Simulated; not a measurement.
# PH₄ (quartet): trial inputs and their diagnosis

3 inputs are run for PH₄ (quartet) as typed; the log has to tell whether the result can be used and what must change.

Computed with an electronic-structure code, Gaussian basis. Level: the settings change from run to run.

15 further runs of the same task are left out: 4 that didn't finish, 11 set aside as unsound or not needed.

## 1. The geometry

The geometry is a PBE0/def2-TZVP stationary point (not a proven minimum) of the parent state, kept for this charge and spin.

5 atoms, charge 0, spin multiplicity 4.

Atoms are counted from 1 here; the program's logs count them from 0.

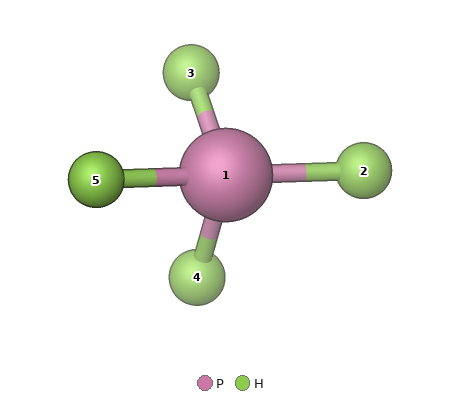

The geometry (phosphorus pink, hydrogen green); atoms are numbered from 1 in the order of the file.

As a file:

| atom | x (Å) | y (Å) | z (Å) |
| --- | --- | --- | --- |
| P1 | 0.0456 | 0.0000 | 0.0000 |
| H2 | 0.1616 | 0.0000 | -1.5147 |
| H3 | -0.8626 | 1.0782 | 0.0000 |
| H4 | -0.8626 | -1.0782 | 0.0000 |
| H5 | 0.1616 | 0.0000 | 1.5147 |

## 2. Attempt 1

File in.yaml:

```yaml
crystal:
  periodic: [false, false, false]
  atoms:
    - {symbol: P, position_ang: [0.045627, 0.000000, 0.000000]}
    - {symbol: H, position_ang: [0.161577, 0.000000, -1.514668]}
    - {symbol: H, position_ang: [-0.862630, 1.078238, 0.000000]}
    - {symbol: H, position_ang: [-0.862630, -1.078238, 0.000000]}
    - {symbol: H, position_ang: [0.161577, 0.000000, 1.514668]}
basis:
  gaussian: {orbitals: cc-pVDZ}
magnetization: {spin_polarized: false, initial_magnetization: 3}
correlation: {method: mrci, electrons: valence}
```

Launch:

```sh
$ dft run in.yaml --threads 1 --pin off --events-out ev --progress --plain --max-ram 2393MiB
```

Output:

```text
Error: YAML parse error: error: line 12 column 23: unknown variant `mrci`, expected one of mp2, rpa, ccsd, ccsd_t, bccd, bccd_t, ccsdt, ccsdt_q, ccsdt_q_b, ccsdtq, fci, sc_nevpt2, fic_nevpt4_sd, fic_mrcisd_q, fic_mrcisd_q_relaxed
  --> <input>:12:23
   |
10 |   gaussian: {orbitals: cc-pVDZ}
11 | magnetization: {spin_polarized: false, initial_magnetization: 3}
12 | correlation: {method: mrci, electrons: valence}
   |                       ^ unknown variant `mrci`, expected one of mp2, rpa, ccsd, ccsd_t, bccd, bccd_t, ccsdt, ccsdt_q, ccsdt_q_b, ccsdtq, fci, sc_nevpt2, fic_nevpt4_sd, fic_mrcisd_q, fic_mrcisd_q_relaxed
```

Run time: 0.03 s. Hardware: 1 thread of Arm Neoverse V2, shared host.

Diagnosis: The run was refused. The method's name isn't one that the program knows. Fix: name one from the list in the message.

## 3. Attempt 2

File in.yaml:

```yaml
crystal:
  periodic: [false, false, false]
  atoms:
    - {symbol: P, position_ang: [0.045627, 0.000000, 0.000000]}
    - {symbol: H, position_ang: [0.161577, 0.000000, -1.514668]}
    - {symbol: H, position_ang: [-0.862630, 1.078238, 0.000000]}
    - {symbol: H, position_ang: [-0.862630, -1.078238, 0.000000]}
    - {symbol: H, position_ang: [0.161577, 0.000000, 1.514668]}
basis:
  gaussian: {orbitals: 6-31G}
magnetization: {spin_polarized: false, initial_magnetization: 3}
hamiltonian: {xc: {name: r2SCAN}}
correlation: {method: ccsd(t), electrons: outside_noble_gas}
scf: {lower_state_search: off}
output: {forces: true}
```

Launched as before.

Output:

```text
Error: YAML parse error: error: line 13 column 23: unknown variant `ccsd(t)`, expected one of mp2, rpa, ccsd, ccsd_t, bccd, bccd_t, ccsdt, ccsdt_q, ccsdt_q_b, ccsdtq, fci, sc_nevpt2, fic_nevpt4_sd, fic_mrcisd_q, fic_mrcisd_q_relaxed
  --> <input>:13:23
   |
11 | magnetization: {spin_polarized: false, initial_magnetization: 3}
12 | hamiltonian: {xc: {name: r2SCAN}}
13 | correlation: {method: ccsd(t), electrons: outside_noble_gas}
   |                       ^ unknown variant `ccsd(t)`, expected one of mp2, rpa, ccsd, ccsd_t, bccd, bccd_t, ccsdt, ccsdt_q, ccsdt_q_b, ccsdtq, fci, sc_nevpt2, fic_nevpt4_sd, fic_mrcisd_q, fic_mrcisd_q_relaxed
14 | scf: {lower_state_search: off}
15 | output: {forces: true}
   |
```

Wall time 0.03 s (1 thread of Arm Neoverse V2, shared host).

**Diagnosis.** The run was refused. The method's name isn't one that the program knows. To mend it, name one from the list in the message.

## 4. Attempt 3

File in.yaml:

```yaml
crystal:
  periodic: [false, false, false]
  atoms:
    - {symbol: P, position_ang: [0.045627, 0.000000, 0.000000]}
    - {symbol: H, position_ang: [0.161577, 0.000000, -1.514668]}
    - {symbol: H, position_ang: [-0.862630, 1.078238, 0.000000]}
    - {symbol: H, position_ang: [-0.862630, -1.078238, 0.000000]}
    - {symbol: H, position_ang: [0.161577, 0.000000, 1.514668]}
basis:
  gaussian: {orbitals: cc-pVDZ}
correlation: {active_space: {window: {electrons: 5, orbitals: 5}}}
accuracy: high
magnetization: {spin_polarized: true, initial_magnetization: 3}
```

Launched as before.

Output:

```text
Error: invalid value for `correlation.active_space`: it starts from restricted Hartree–Fock orbitals; set hamiltonian.xc: hf without magnetization.spin_polarized
```

Run time: 0.03 s. Hardware: 1 thread of Arm Neoverse V2, shared host.

Diagnosis: The run was refused. An active space is asked on unrestricted orbitals. To mend it, drop spin_polarized: true.

## 5. Summary

```
attempt                level    ended                                               cause    time
      1       'mrci'/cc-pVDZ  refused  the method's name isn't one that the program knows  0.03 s
      2      'ccsd(t)'/6-31G  refused  the method's name isn't one that the program knows  0.03 s
      3  CASSCF(5,5)/cc-pVDZ  refused   an active space is asked on unrestricted orbitals  0.03 s
```

3 refused.
